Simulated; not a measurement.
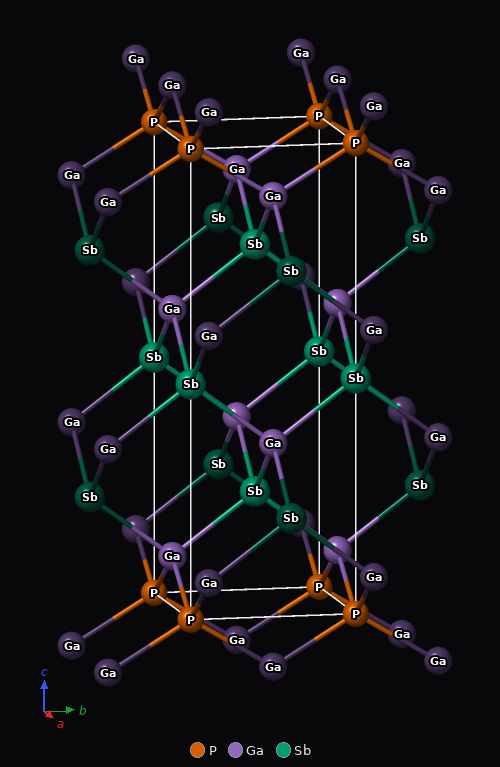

Crystal structure, ball-and-stick style, seen slightly off an axis. Atoms at the boundary of the conventional unit cell (the box) are drawn once for each face, edge or corner they touch. Neighbours across the faces are drawn wherever a bond reaches them, in fainter colours.

Ga₄Sb₃P, space group P-4m2 (No. 115), a = 4.220 Å, b = 4.220 Å, c = 11.907 Å, α = 90.00°, β = 90.00°, γ = 90.00°. It goes back to a structure type filled with these elements by a generator (whether the compound takes this form wasn't checked). Earlier steps of the study, as a rule a relaxation of our own, may have changed the cell and positions, so they can lie some per cent off the listed ones. The program was used for an electronic-structure calculation on it.

This one geometry was computed with an electronic-structure code (DFT, plane waves, PAW) at four levels of theory: r2SCAN, HSE06, PBE and PBE with spin-orbit coupling. It was relaxed beforehand with r2SCAN.

**Which level gives the highest pressure at this volume, and what does that say about its equilibrium volume?**

Highest: PBE (2.1 GPa) and PBE with spin-orbit coupling (2.1 GPa), which points to the largest equilibrium volume. Lowest, with the smallest volume: r2SCAN (0.0 GPa) and HSE06 (0.3 GPa). Levels within 0.5 GPa of each other can't be told apart.

**How does the band gap change with the level of theory?**

PBE: a gap of 0.06 eV, direct; PBE with spin-orbit coupling: a gap of 0.13 eV, indirect, though the smallest direct gap is only 2 meV larger; r2SCAN: a gap of 0.44 eV, direct; HSE06: a gap of 0.80 eV, direct.

**Collect the results in a table.**

| level | cutoff (eV) | k-mesh of the run's cell | gap (eV) | pressure (GPa) |
| --- | --- | --- | --- | --- |
| r2SCAN | 500 | 6×6×2 | 0.44 | 0.0 |
| HSE06 | 420 | 4×4×2 | 0.80 | 0.3 |
| PBE | 420 | 6×6×2 | 0.06 | 2.1 |
| PBE with spin-orbit coupling | 420 | 6×6×2 | 0.13 | 2.1 |

Gaps are taken on the k-mesh, the band path or extra points of each run.

Run times: 4 timed runs behind this (inputs of 8 atoms) needed 17 s to 2.3 min of wall time each, on 4 threads of Arm Neoverse V2. Of these: PBE band structure, 17 s; r2SCAN single point, 17 s; HSE06 single point, 2.3 min. Launch command: `dft run input.yaml --threads 4 --pin off --max-ram 6451MiB --backend cpu --events-out ev --progress --plain --runs-dir out`. The times give a sense of scale, and aren't a controlled comparison. The hosts were shared, so the times are rough. The program was a development build.
